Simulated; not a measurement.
## Geometry relaxation, with input and output: Si₂H₅O (charge +1) (part 1 of 2)

The run: geometry relaxation of Si₂H₅O, charge +1. Method and program: PBE0/def2-SVP, RKS.

The geometry comes from this level: PBE0-D4/def2-TZVP. Figures and captions count atoms from 1; the log counts them from 0 in places.

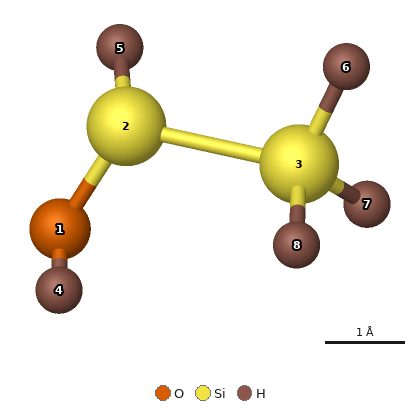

The structure as given in the input (ball-and-stick view, seen at a tilt; atoms are numbered from 1 in the order of the input). Bond lengths as drawn: H–O 0.96 Å, H–Si 1.49 Å, O–Si 1.66 Å and Si–Si 2.34 Å.

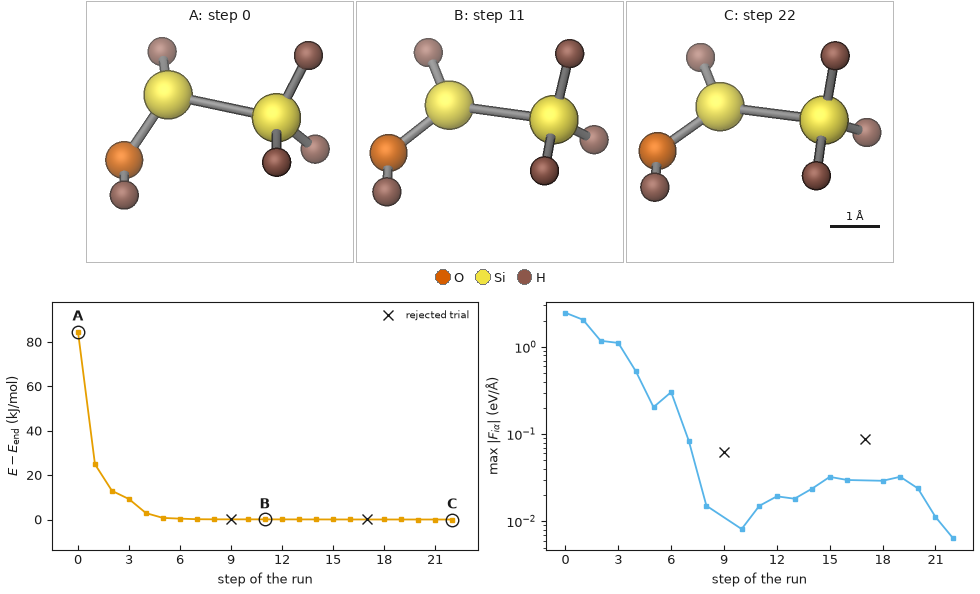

Frames of the relaxation (ball-and-stick view, seen at a tilt) above the curves, on which the letters mark them (the first geometry is step 0 here and step 1 in the log).

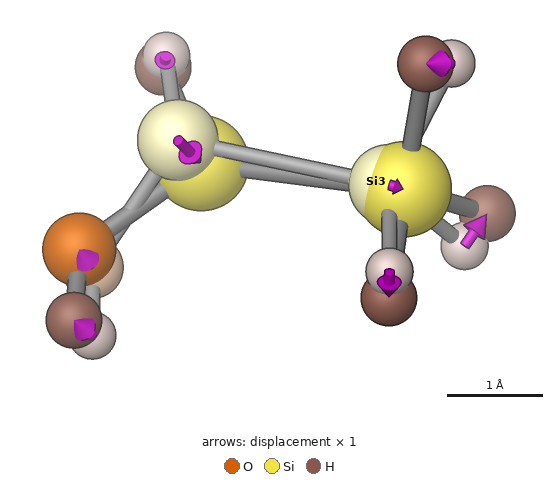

Start (faint) and end (solid) with the displacements as pink arrows, at true length (ball-and-stick view, seen at a tilt). The two geometries are laid on each other by the best rigid fit. The largest move after the best rigid fit is that of Si2, 0.53 Å. By element the largest moves are Si 0.53 Å, H 0.42 Å, O 0.38 Å. Among the contacts that change: O1–Si2 1.657 → 1.604 Å, Si2–Si3 2.344 → 2.373 Å, O1–H4 0.959 → 0.968 Å, Si2–H5 1.490 → 1.482 Å. Among the angles that change: Si3–Si2–H5 113.1° → 127.4°, Si2–Si3–H7 114.5° → 102.7°, Si2–O1–H4 116.9° → 127.5°. Over 22 geometry steps the energy falls by 84.7 kJ/mol. The largest force component goes from 2.5 to 0.0064 eV/Å. The line search rejected the trial steps at points 9, 17 (counted from 0) and went back. (Atoms are counted from 1 in the order of the input.)

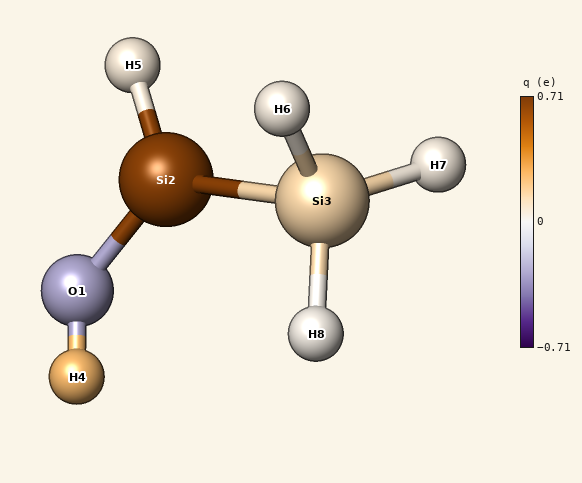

Mulliken charges, as the colour of each atom (ball-and-stick view, seen at a tilt; atoms are numbered from 1 in the order of the input). By element: O −0.28, Si +0.16 to +0.67 and H +0.03 to +0.26 e.

These pictures come from the run below.

## Input
```yaml
crystal:
  periodic: [false, false, false]
  atoms:
    - {symbol: O, position_ang: [-0.929000, 0.938400, -1.717100]}
    - {symbol: Si, position_ang: [0.090400, 1.134000, -0.425000]}
    - {symbol: Si, position_ang: [0.314200, -0.774200, 0.917600]}
    - {symbol: H, position_ang: [-1.805900, 0.598400, -1.530300]}
    - {symbol: H, position_ang: [1.378700, 1.582300, -1.024400]}
    - {symbol: H, position_ang: [1.190000, -0.426800, 2.069000]}
    - {symbol: H, position_ang: [0.883900, -1.960400, 0.216700]}
    - {symbol: H, position_ang: [-1.030200, -1.148700, 1.437600]}
basis:
  gaussian:
    orbitals: def2-SVP
total_charge: 1
relax: {}
hamiltonian:
  xc: pbe0
```

Launched with:
```bash
dft run input.yaml --threads 1 --pin off --max-ram 3480MiB --events-out events.jsonl --progress --plain --runs-dir runs
```

## The program's output
```
The last accepted step is kept in runs//last_step.txt (removed where the run ends without a failure and the disk answers)
Functional definition: PBE0
  name "PBE0"
  parameter a = 0.25
  parameter kappa = 0.804
  parameter beta = 0.06672455060314922
  exchange = (1 - a)*pbe_x(kappa = kappa, mu = beta*pi^2/3) + a*exact_x
  correlation = pbe_c(beta = beta)
762 factors; integrals over basis functions are off by at most 3.2e-4 eV
mean field evaluation 1: about -17849.4861 eV, gradient 7.3e1 eV
mean field evaluation 2: about -17780.7762 eV, gradient 1.7e2 eV
mean field evaluation 4: about -17859.6926 eV, gradient 5.0e0 eV
mean field evaluation 8: about -17859.7767 eV, gradient 1.3e-1 eV
mean field -17859.77676870 eV, -656.3346904582 hartree, gradient 4.7e-5 eV, S^2 0.000000; 0 other end points of the search recorded, 0 dependent functions left out
the calculation of the forces begins
reference -17859.77679328 eV, -656.3346913617 hartree; 20, 20 occupied and 55, 55 virtual orbitals, 762 factors
relax step   1: F+E_penalty+E_count = -17859.77676870 eV  Δ(F+E_penalty+E_count) = +0.000e0 eV  max|allowed force component| = 2.473e0 eV/Å  Δτ_max = 0.0000 Å  (24 SCF iters, accepted)
these checks for a lower state are left out or cut short: starts, cluster_reference, orbital_swaps, neighbouring_geometries, increment
762 factors; integrals over basis functions are off by at most 4.0e-4 eV
mean field evaluation 16: about -17859.9923 eV, gradient 1.2e1 eV
mean field -17860.39641562 eV, -656.3574620626 hartree, gradient 1.9e-5 eV, S^2 0.000000; 0 other end points of the search recorded, 0 dependent functions left out
[... from here on the field's lines of each further geometry are left out, up to the last ...]
relax step   2: F+E_penalty+E_count = -17860.39641562 eV  Δ(F+E_penalty+E_count) = -6.196e-1 eV  max|allowed force component| = 2.057e0 eV/Å  Δτ_max = 0.1950 Å  (27 SCF iters, accepted)
relax step   3: F+E_penalty+E_count = -17860.52047719 eV  Δ(F+E_penalty+E_count) = -1.241e-1 eV  max|allowed force component| = 1.179e0 eV/Å  Δτ_max = 0.2000 Å  (27 SCF iters, accepted)
relax step   4: F+E_penalty+E_count = -17860.55885607 eV  Δ(F+E_penalty+E_count) = -3.838e-2 eV  max|allowed force component| = 1.115e0 eV/Å  Δτ_max = 0.1190 Å  (27 SCF iters, accepted)
relax step   5: F+E_penalty+E_count = -17860.62446370 eV  Δ(F+E_penalty+E_count) = -6.561e-2 eV  max|allowed force component| = 5.253e-1 eV/Å  Δτ_max = 0.1998 Å  (27 SCF iters, accepted)
relax step   6: F+E_penalty+E_count = -17860.64696239 eV  Δ(F+E_penalty+E_count) = -2.250e-2 eV  max|allowed force component| = 2.042e-1 eV/Å  Δτ_max = 0.1959 Å  (25 SCF iters, accepted)
relax step   7: F+E_penalty+E_count = -17860.65032249 eV  Δ(F+E_penalty+E_count) = -3.360e-3 eV  max|allowed force component| = 3.039e-1 eV/Å  Δτ_max = 0.0393 Å  (22 SCF iters, accepted)
relax step   8: F+E_penalty+E_count = -17860.65305765 eV  Δ(F+E_penalty+E_count) = -2.735e-3 eV  max|allowed force component| = 8.395e-2 eV/Å  Δτ_max = 0.0264 Å  (22 SCF iters, accepted)
relax step   9: F+E_penalty+E_count = -17860.65354723 eV  Δ(F+E_penalty+E_count) = -4.896e-4 eV  max|allowed force component| = 1.508e-2 eV/Å  Δτ_max = 0.0148 Å  (23 SCF iters, accepted)
relax step  10: F+E_penalty+E_count = -17860.65298741 eV  Δ(F+E_penalty+E_count) = +5.598e-4 eV  max|allowed force component| = 6.160e-2 eV/Å  Δτ_max = 0.0126 Å  (22 SCF iters, rejected (line search))
relax step  11: F+E_penalty+E_count = -17860.65366094 eV  Δ(F+E_penalty+E_count) = -1.137e-4 eV  max|allowed force component| = 8.146e-3 eV/Å  Δτ_max = 0.0061 Å  (22 SCF iters, accepted)
relax step  12: F+E_penalty+E_count = -17860.65373765 eV  Δ(F+E_penalty+E_count) = -7.670e-5 eV  max|allowed force component| = 1.502e-2 eV/Å  Δτ_max = 0.0104 Å  (23 SCF iters, accepted)
relax step  13: F+E_penalty+E_count = -17860.65381709 eV  Δ(F+E_penalty+E_count) = -7.944e-5 eV  max|allowed force component| = 1.934e-2 eV/Å  Δτ_max = 0.0150 Å  (22 SCF iters, accepted)
relax step  14: F+E_penalty+E_count = -17860.65393507 eV  Δ(F+E_penalty+E_count) = -1.180e-4 eV  max|allowed force component| = 1.816e-2 eV/Å  Δτ_max = 0.0276 Å  (22 SCF iters, accepted)
relax step  15: F+E_penalty+E_count = -17860.65403821 eV  Δ(F+E_penalty+E_count) = -1.031e-4 eV  max|allowed force component| = 2.372e-2 eV/Å  Δτ_max = 0.0252 Å  (22 SCF iters, accepted)
relax step  16: F+E_penalty+E_count = -17860.65414563 eV  Δ(F+E_penalty+E_count) = -1.074e-4 eV  max|allowed force component| = 3.235e-2 eV/Å  Δτ_max = 0.0221 Å  (23 SCF iters, accepted)
relax step  17: F+E_penalty+E_count = -17860.65423083 eV  Δ(F+E_penalty+E_count) = -8.520e-5 eV  max|allowed force component| = 2.977e-2 eV/Å  Δτ_max = 0.0201 Å  (23 SCF iters, accepted)
relax step  18: F+E_penalty+E_count = -17860.65365632 eV  Δ(F+E_penalty+E_count) = +5.745e-4 eV  max|allowed force component| = 8.812e-2 eV/Å  Δτ_max = 0.0465 Å  (22 SCF iters, rejected (line search))
relax step  19: F+E_penalty+E_count = -17860.65429490 eV  Δ(F+E_penalty+E_count) = -6.407e-5 eV  max|allowed force component| = 2.917e-2 eV/Å  Δτ_max = 0.0225 Å  (23 SCF iters, accepted)
relax step  20: F+E_penalty+E_count = -17860.65433537 eV  Δ(F+E_penalty+E_count) = -4.047e-5 eV  max|allowed force component| = 3.241e-2 eV/Å  Δτ_max = 0.0184 Å  (22 SCF iters, accepted)
relax step  21: F+E_penalty+E_count = -17860.65436010 eV  Δ(F+E_penalty+E_count) = -2.473e-5 eV  max|allowed force component| = 2.386e-2 eV/Å  Δτ_max = 0.0029 Å  (17 SCF iters, accepted)
relax step  22: F+E_penalty+E_count = -17860.65438602 eV  Δ(F+E_penalty+E_count) = -2.592e-5 eV  max|allowed force component| = 1.121e-2 eV/Å  Δτ_max = 0.0110 Å  (23 SCF iters, accepted)
the calculation of the forces begins
reference -17860.65441461 eV, -656.3669433504 hartree; 20, 20 occupied and 55, 55 virtual orbitals, 762 factors
relax step  23: F+E_penalty+E_count = -17860.65438993 eV  Δ(F+E_penalty+E_count) = -3.908e-6 eV  max|allowed force component| = 6.378e-3 eV/Å  Δτ_max = 0.0070 Å  (21 SCF iters, accepted)
762 factors; integrals over basis functions are off by at most 3.1e-4 eV
mean field -17860.65438993 eV, -656.3669424435 hartree, gradient 1.2e-5 eV, S^2 0.000000; 1 other end points of the search recorded, 0 dependent functions left out
the calculation of the forces begins
reference -17860.65441461 eV, -656.3669433504 hartree; 20, 20 occupied and 55, 55 virtual orbitals, 762 factors
Total energy: -17860.65441461 eV, -656.3669433504 hartree
Atom 0 at    -1.043922     1.212041    -1.477388 Å, force     0.006378     0.000113     0.001880 eV/Å
Atom 1 at     0.279691     0.729636    -0.709655 Å, force    -0.001132    -0.000627    -0.001252 eV/Å
Atom 2 at     0.327494    -0.919125     0.996003 Å, force    -0.000095     0.001599    -0.000340 eV/Å
Atom 3 at    -1.950696     0.900512    -1.342133 Å, force    -0.005989    -0.001008    -0.000307 eV/Å
Atom 4 at     1.426140     1.490931    -1.258834 Å, force     0.001107     0.000815    -0.000218 eV/Å
Atom 5 at     0.898978    -0.176843     2.151207 Å, force     0.000623     0.000834     0.001141 eV/Å
Atom 6 at     1.239658    -1.948167     0.429235 Å, force     0.000668    -0.000879    -0.000911 eV/Å
Atom 7 at    -1.085244    -1.345986     1.155664 Å, force    -0.001560    -0.000846     0.000007 eV/Å
Dipole moment:    -0.034919    -0.037070     0.031248 e Å
```

## Trajectory as extended XYZ (Å, eV, eV/Å), 23 frames, from step=1 to step=23
```
8
Properties=species:S:1:pos:R:3:forces:R:3 step=1 energy=-17859.77677
O    -0.9290    0.9384   -1.7171    0.9364   1.0103   1.4681
Si    0.0904    1.1340   -0.4250    0.4596  -1.6178  -2.4727
Si    0.3142   -0.7742    0.9176   -0.5397  -0.6645   1.8740
H    -1.8059    0.5984   -1.5303   -0.6933  -0.3588  -0.1655
H     1.3787    1.5823   -1.0244   -0.2166   0.8160   0.2231
H     1.1900   -0.4268    2.0690    0.0630   0.2627  -0.1151
H     0.8839   -1.9604    0.2167    0.0847   0.3928  -0.6840
H    -1.0302   -1.1487    1.4376   -0.0941   0.1592  -0.1278
8
Properties=species:S:1:pos:R:3:forces:R:3 step=2 energy=-17860.39642
O    -0.9672    1.0236   -1.7133    0.7429   0.0277   1.6832
Si    0.1732    0.9764   -0.5044   -0.2431  -0.5198  -2.0567
Si    0.2924   -0.8265    1.0147    0.0036  -0.3451   0.3987
H    -1.8132    0.5750   -1.5329    0.0488   0.0988  -0.2654
H     1.3898    1.6670   -1.0396   -0.3355   0.2310   0.2793
H     1.2066   -0.4005    2.0983    0.0446   0.1184   0.0338
H     0.8883   -1.9178    0.1658   -0.0751   0.3470  -0.0935
H    -1.0778   -1.1542    1.4556   -0.1862   0.0420   0.0206
8
Properties=species:S:1:pos:R:3:forces:R:3 step=3 energy=-17860.52048
O    -0.9825    1.0144   -1.6965    1.0539  -0.0854   1.1792
Si    0.2400    0.8812   -0.5912   -0.9449  -0.0510  -0.8523
Si    0.2752   -0.8201    1.0600    0.0671  -0.0202  -0.0665
H    -1.8270    0.5671   -1.5217    0.0010   0.0562  -0.1503
H     1.4180    1.6664   -1.0455   -0.1557   0.0502  -0.0256
H     1.1751   -0.4347    2.1732    0.1277   0.0990  -0.1162
H     0.8818   -1.7546    0.0503   -0.0376  -0.0709   0.2152
H    -1.0884   -1.1766    1.5155   -0.1116   0.0221  -0.1834
8
Properties=species:S:1:pos:R:3:forces:R:3 step=4 energy=-17860.55886
O    -1.0084    1.0993   -1.6463    0.6749  -0.6891   1.1145
Si    0.2376    0.8658   -0.5852   -0.8737   0.1909  -1.0238
Si    0.2860   -0.8403    1.0475    0.0548  -0.1390  -0.0177
H    -1.8075    0.5379   -1.5487    0.3038   0.4623  -0.1384
H     1.3954    1.6754   -1.0427   -0.1101   0.0902   0.0626
H     1.1942   -0.3911    2.1329    0.0208   0.0551  -0.0662
H     0.8969   -1.8492    0.1210   -0.0371  -0.0031   0.1413
H    -1.1020   -1.1549    1.4657   -0.0335   0.0328  -0.0724
```

Timing: the run behind this (8 atoms in its input) took 48 s of wall time on one thread of Arm Neoverse V1. The host was shared with other jobs. The program was a development build.
